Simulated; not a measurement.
# C3H7FSSn: geometry relaxation (part 2 of 2)

Continued. System: C3H7FSSn, SMILES CS[CH]1[CH2][SnH]1[F]. Method: RKS BLYP-D4/def2-SVP. It belongs to a series of runs on one base structure; here: end point B relaxed.

Geometry of the input (Å):
```
C  -0.2010  -1.0271  2.0899
S  0.0119  -1.5972  0.3848
C  1.1781  -2.9293  0.8093
C  1.8230  -3.6009  -0.3243
Sn 3.2364  -2.3208  0.8070
F  3.5984  -0.7091  -0.1926
H  -0.6545  -1.7948  2.6985
H  -0.9171  -0.1090  2.0617
H  0.7204  -0.6495  2.5667
H  0.8357  -3.6786  1.6204
H  2.0232  -4.6079  -0.2368
H  1.5706  -3.1146  -1.3029
H  4.6338  -3.3653  1.1137
```

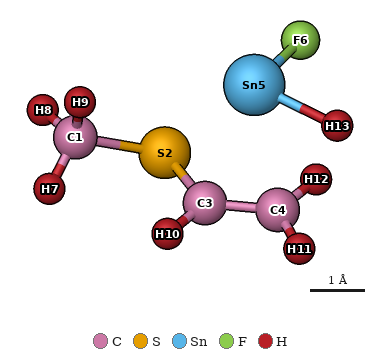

**Figure 1.** The geometry at step 14 of the log (ball-and-stick view, seen at a tilt; atoms are numbered from 1 in the order of the input).

Trajectory as extended XYZ, continued
```
13
Properties=species:S:1:pos:R:3:forces:R:3 step=6 energy=-22597.86124
C    -0.2687   -0.9867    2.1357    0.0468  -0.2006  -0.0325
S    -0.0639   -1.6411    0.4236   -0.0951   0.0715   0.0261
C     0.9141   -3.0910    0.6730    0.5203  -0.1613  -0.5840
C     1.6983   -3.6235   -0.3365   -0.2066  -0.2181   0.0349
Sn    3.5312   -2.0247    1.3603    0.0989   0.2921  -0.5624
F     3.7387   -0.8610   -0.2924   -0.1177  -0.2822   0.4631
H    -0.7463   -1.7278    2.8091    0.0330   0.0022  -0.0772
H    -0.9307   -0.1102    2.0376   -0.0547   0.0789   0.0004
H     0.7081   -0.6711    2.5438    0.0580   0.0090   0.0408
H     0.7885   -3.6285    1.6271   -0.0894  -0.0343   0.0246
H     2.1059   -4.6654   -0.2695   -0.1622   0.6874   0.1026
H     1.8150   -3.1008   -1.3183    0.0027  -0.1842   0.5542
H     4.5689   -3.3721    0.7019   -0.0340  -0.0605   0.0093
13
Properties=species:S:1:pos:R:3:forces:R:3 step=8 energy=-22597.92156
C    -0.2890   -1.0089    2.1320   -0.0557   0.0380   0.0547
S    -0.0583   -1.5894    0.4037    0.0590  -0.0635   0.0645
C     0.8871   -3.0595    0.6863    0.0082  -0.0499  -0.1948
C     1.7076   -3.6001   -0.2660    0.2261  -0.0361  -0.0815
Sn    3.6172   -2.0248    1.2631   -0.1092   0.1168   0.0893
F     3.7450   -0.8856   -0.3785   -0.0391  -0.0503  -0.0032
H    -0.7934   -1.7790    2.7507    0.0234   0.0346  -0.0400
H    -0.9364   -0.1134    2.0669    0.0156  -0.0284   0.0369
H     0.6835   -0.7301    2.5831   -0.0155  -0.0171  -0.0169
H     0.6805   -3.6104    1.6221    0.0022   0.0854  -0.0032
H     2.1590   -4.5999   -0.1422   -0.1335   0.1420   0.0405
H     1.9253   -3.0672   -1.2100   -0.0555  -0.0664   0.1446
H     4.5308   -3.4358    0.5840    0.0738  -0.1050  -0.0909
13
Properties=species:S:1:pos:R:3:forces:R:3 step=9 energy=-22597.91697 accepted=F
C    -0.3052   -1.0091    2.1513    0.0955  -0.1882   0.0565
S    -0.0629   -1.5558    0.4123    0.0868   0.0064  -0.3318
C     0.8918   -3.0320    0.6345   -0.0233   0.1367   0.5028
C     1.7535   -3.5871   -0.2683   -0.1520  -0.0021  -0.1572
Sn    3.6200   -2.0121    1.2679   -0.0590  -0.0159  -0.0729
F     3.7115   -0.9366   -0.4178   -0.0241   0.0153   0.0175
H    -0.8147   -1.7968    2.7403    0.0096   0.0256   0.0341
H    -0.9448   -0.1085    2.1179   -0.0133  -0.0029  -0.0596
H     0.6702   -0.7536    2.6081   -0.0130  -0.0017   0.0280
H     0.7033   -3.5543    1.5913   -0.0382  -0.0117  -0.0578
H     2.1567   -4.5924   -0.0861    0.0329   0.0145  -0.0043
H     1.9762   -3.1132   -1.2357    0.0391   0.0423   0.0343
H     4.5034   -3.4526    0.5795    0.0591  -0.0184   0.0103
13
Properties=species:S:1:pos:R:3:forces:R:3 step=10 energy=-22597.93111
C    -0.2891   -1.0106    2.1353   -0.0115   0.0028   0.0280
S    -0.0497   -1.5750    0.4019    0.0529  -0.0302  -0.0129
C     0.8914   -3.0486    0.6726    0.0058  -0.0054  -0.0404
C     1.7257   -3.5957   -0.2637    0.0229  -0.0043  -0.0188
Sn    3.6038   -2.0240    1.2683   -0.0141   0.0103   0.0063
F     3.7157   -0.9046   -0.3873   -0.0449  -0.0127   0.0008
H    -0.7943   -1.7870    2.7433    0.0084   0.0060  -0.0155
H    -0.9357   -0.1153    2.0803   -0.0002  -0.0038   0.0137
H     0.6829   -0.7382    2.5901   -0.0067  -0.0087   0.0009
H     0.6813   -3.5897    1.6129   -0.0048   0.0394  -0.0104
H     2.1485   -4.6011   -0.1240   -0.0243   0.0343   0.0265
H     1.9480   -3.0780   -1.2099   -0.0008  -0.0052   0.0363
H     4.5304   -3.4364    0.5755    0.0173  -0.0225  -0.0142
13
Properties=species:S:1:pos:R:3:forces:R:3 step=11 energy=-22597.93664
C    -0.2822   -1.0143    2.1377    0.0033  -0.0131   0.0143
S    -0.0071   -1.5390    0.3954    0.0198  -0.0083  -0.0245
C     0.8958   -3.0361    0.6620   -0.0117   0.0351   0.0710
C     1.7403   -3.6001   -0.2538   -0.0236   0.0154  -0.0068
Sn    3.5901   -2.0186    1.2593    0.0378  -0.0338   0.0141
F     3.6482   -0.9149   -0.4095   -0.0340  -0.0084  -0.0097
H    -0.8046   -1.8041    2.7130    0.0075   0.0106  -0.0132
H    -0.9217   -0.1133    2.0955    0.0001  -0.0029  -0.0025
H     0.6823   -0.7621    2.6198   -0.0136  -0.0081  -0.0018
H     0.6633   -3.5673    1.6027   -0.0112   0.0082  -0.0274
H     2.1357   -4.6114   -0.0946    0.0168  -0.0268   0.0040
H     1.9949   -3.0906   -1.1941    0.0065   0.0077  -0.0185
H     4.5238   -3.4322    0.5621    0.0024   0.0244   0.0012
13
Properties=species:S:1:pos:R:3:forces:R:3 step=13 energy=-22597.94192
C    -0.2900   -1.0137    2.1426    0.0243  -0.0438   0.0124
S     0.0714   -1.4785    0.3954    0.0179  -0.0335   0.0466
C     0.9053   -3.0144    0.6663   -0.0696   0.0407   0.0488
C     1.7579   -3.6019   -0.2271   -0.0005   0.0145  -0.0152
Sn    3.6261   -2.0353    1.2374    0.0270   0.0146  -0.0132
F     3.5281   -0.9564   -0.4520    0.0005  -0.0356   0.0382
H    -0.8561   -1.8180    2.6556    0.0259   0.0498  -0.0305
H    -0.9107   -0.0992    2.1055    0.0092  -0.0095  -0.0099
H     0.6528   -0.8013    2.6862   -0.0525  -0.0092  -0.0288
H     0.6193   -3.5452    1.5925    0.0137   0.0116  -0.0288
H     2.1078   -4.6296   -0.0610    0.0170  -0.0104  -0.0074
H     2.0638   -3.0938   -1.1534   -0.0082  -0.0075   0.0039
H     4.5831   -3.4167    0.5074   -0.0048   0.0182  -0.0161
13
Properties=species:S:1:pos:R:3:forces:R:3 step=14 energy=-22597.94319
C    -0.2962   -1.0113    2.1420    0.0124  -0.0221  -0.0156
S     0.0772   -1.4800    0.3995    0.0095  -0.0397   0.0435
C     0.9030   -3.0190    0.6736   -0.0190   0.0504  -0.0075
C     1.7560   -3.6023   -0.2227    0.0275  -0.0006  -0.0082
Sn    3.6440   -2.0447    1.2383    0.0079   0.0037  -0.0220
F     3.5257   -0.9621   -0.4460   -0.0068  -0.0083   0.0263
H    -0.8738   -1.8081    2.6509    0.0041   0.0142  -0.0121
H    -0.9090   -0.0920    2.0959    0.0088  -0.0037  -0.0023
H     0.6417   -0.8055    2.6938   -0.0184   0.0022  -0.0083
H     0.6193   -3.5504    1.5990   -0.0052   0.0038  -0.0056
H     2.1108   -4.6307   -0.0643   -0.0067   0.0203  -0.0010
H     2.0614   -3.0875   -1.1461   -0.0158  -0.0176   0.0180
H     4.5988   -3.4104    0.4814    0.0017  -0.0028  -0.0051
13
Properties=species:S:1:pos:R:3:forces:R:3 step=15 energy=-22597.94428
C    -0.2979   -1.0093    2.1350   -0.0191   0.0185  -0.0231
S     0.0796   -1.4873    0.3987    0.0016  -0.0194   0.0123
C     0.9034   -3.0221    0.6817    0.0031   0.0282  -0.0271
C     1.7593   -3.6044   -0.2127    0.0008  -0.0202  -0.0003
Sn    3.6563   -2.0724    1.2414    0.0131   0.0085   0.0091
F     3.5149   -0.9357   -0.4029   -0.0116   0.0031   0.0049
H    -0.8849   -1.7976    2.6440   -0.0091  -0.0092   0.0089
H    -0.9036   -0.0860    2.0781    0.0029   0.0005   0.0110
H     0.6366   -0.8051    2.6911    0.0092   0.0015   0.0067
H     0.6200   -3.5508    1.6082    0.0051   0.0033   0.0104
H     2.1206   -4.6296   -0.0528   -0.0122  -0.0042  -0.0024
H     2.0514   -3.0940   -1.1417    0.0125  -0.0025  -0.0045
H     4.6032   -3.4096    0.4274    0.0037  -0.0081  -0.0057
13
Properties=species:S:1:pos:R:3:forces:R:3 step=17 energy=-22597.94554
C    -0.3053   -1.0037    2.1264   -0.0132   0.0073   0.0069
S     0.1106   -1.4792    0.3987    0.0001   0.0088  -0.0024
C     0.9144   -3.0191    0.6917   -0.0049  -0.0009  -0.0042
C     1.7669   -3.6172   -0.1967   -0.0070  -0.0005   0.0025
Sn    3.6867   -2.1120    1.2448    0.0138   0.0268  -0.0709
F     3.4598   -0.9052   -0.3437    0.0036  -0.0365   0.0593
H    -0.9203   -1.7839    2.6161    0.0073   0.0062  -0.0005
H    -0.8928   -0.0693    2.0588    0.0056  -0.0062   0.0055
H     0.6172   -0.8172    2.7091   -0.0091  -0.0032  -0.0027
H     0.6240   -3.5375    1.6219    0.0059  -0.0025   0.0016
H     2.1089   -4.6482   -0.0335    0.0034  -0.0081   0.0065
H     2.0641   -3.1166   -1.1290    0.0083  -0.0038  -0.0171
H     4.6247   -3.3948    0.3307   -0.0138   0.0126   0.0155
13
Properties=species:S:1:pos:R:3:forces:R:3 step=18 energy=-22597.94591
C    -0.3084   -1.0022    2.1239   -0.0008  -0.0063   0.0138
S     0.1167   -1.4766    0.3978    0.0001   0.0126  -0.0060
C     0.9188   -3.0167    0.6925   -0.0060  -0.0107   0.0083
C     1.7665   -3.6225   -0.1958   -0.0021   0.0199   0.0095
Sn    3.6963   -2.1224    1.2438    0.0011   0.0143  -0.0335
F     3.4492   -0.8919   -0.3210    0.0095  -0.0276   0.0305
H    -0.9288   -1.7809    2.6093    0.0067   0.0062  -0.0045
H    -0.8916   -0.0653    2.0559    0.0026  -0.0035  -0.0038
H     0.6113   -0.8202    2.7126   -0.0078  -0.0022  -0.0039
H     0.6320   -3.5295    1.6271    0.0051  -0.0024  -0.0060
H     2.1070   -4.6530   -0.0259    0.0026  -0.0070   0.0034
H     2.0619   -3.1295   -1.1330    0.0006  -0.0081  -0.0100
H     4.6281   -3.3933    0.3081   -0.0116   0.0146   0.0021
13
Properties=species:S:1:pos:R:3:forces:R:3 step=19 energy=-22597.94601
C    -0.3096   -1.0019    2.1205    0.0101  -0.0144   0.0157
S     0.1225   -1.4740    0.3952   -0.0036   0.0178  -0.0110
C     0.9247   -3.0132    0.6925   -0.0015  -0.0228   0.0339
C     1.7690   -3.6274   -0.1937   -0.0239   0.0306   0.0014
Sn    3.7004   -2.1305    1.2491    0.0006  -0.0110  -0.0296
F     3.4481   -0.8781   -0.2941    0.0007   0.0049   0.0095
H    -0.9326   -1.7809    2.6021    0.0044   0.0059  -0.0061
H    -0.8906   -0.0640    2.0530   -0.0044   0.0027  -0.0107
H     0.6076   -0.8224    2.7135   -0.0040  -0.0026  -0.0038
H     0.6419   -3.5196    1.6323    0.0078   0.0007  -0.0177
H     2.1074   -4.6568   -0.0143    0.0070  -0.0099  -0.0013
H     2.0576   -3.1471   -1.1398    0.0041  -0.0081   0.0063
H     4.6125   -3.3880    0.2790    0.0027   0.0062   0.0135
13
Properties=species:S:1:pos:R:3:forces:R:3 step=21 energy=-22597.94618
C    -0.3105   -1.0017    2.1200    0.0014  -0.0010   0.0078
S     0.1237   -1.4735    0.3955    0.0011   0.0036  -0.0054
C     0.9226   -3.0140    0.6942    0.0013  -0.0132   0.0092
C     1.7659   -3.6290   -0.1922   -0.0095   0.0202   0.0034
Sn    3.7037   -2.1360    1.2452    0.0014   0.0013  -0.0036
F     3.4494   -0.8720   -0.2881    0.0005  -0.0029   0.0032
H    -0.9357   -1.7794    2.6000    0.0003   0.0008  -0.0025
H    -0.8901   -0.0629    2.0503   -0.0025   0.0015  -0.0032
H     0.6057   -0.8234    2.7147    0.0003  -0.0007  -0.0012
H     0.6403   -3.5197    1.6341    0.0044   0.0009  -0.0079
H     2.1052   -4.6582   -0.0124    0.0028  -0.0064  -0.0018
H     2.0545   -3.1495   -1.1387    0.0015  -0.0059   0.0020
H     4.6241   -3.3848    0.2727   -0.0029   0.0019   0.0000
13
Properties=species:S:1:pos:R:3:forces:R:3 step=22 energy=-22597.94620
C    -0.3109   -1.0012    2.1196    0.0000   0.0009   0.0042
S     0.1260   -1.4729    0.3957    0.0009   0.0012  -0.0036
C     0.9233   -3.0141    0.6952    0.0022  -0.0080   0.0038
C     1.7662   -3.6297   -0.1911   -0.0049   0.0122   0.0036
Sn    3.7061   -2.1381    1.2454   -0.0006   0.0010  -0.0067
F     3.4469   -0.8700   -0.2838    0.0010  -0.0031   0.0046
H    -0.9377   -1.7786    2.5981    0.0003   0.0006  -0.0014
H    -0.8898   -0.0621    2.0485   -0.0009   0.0002  -0.0007
H     0.6043   -0.8237    2.7160   -0.0004  -0.0001  -0.0007
H     0.6410   -3.5195    1.6350    0.0018   0.0000  -0.0034
H     2.1048   -4.6593   -0.0112    0.0014  -0.0024  -0.0016
H     2.0551   -3.1511   -1.1380    0.0007  -0.0039   0.0009
H     4.6236   -3.3837    0.2661   -0.0014   0.0014   0.0009
```

Summary

| quantity | value |
| --- | --- |
| outcome | converged |
| total energy | −22597.9466 eV |
| mean-field energy | −22597.1224 eV |
| largest force (length of the vector) at the end | 0.014 eV/Å |
| hardware | 2 threads of Arm Neoverse V1, 24 GiB of memory available, shared host |
| wall time | 82 s (CPU time 2.7 min) |
| peak memory | 0.18 GiB |
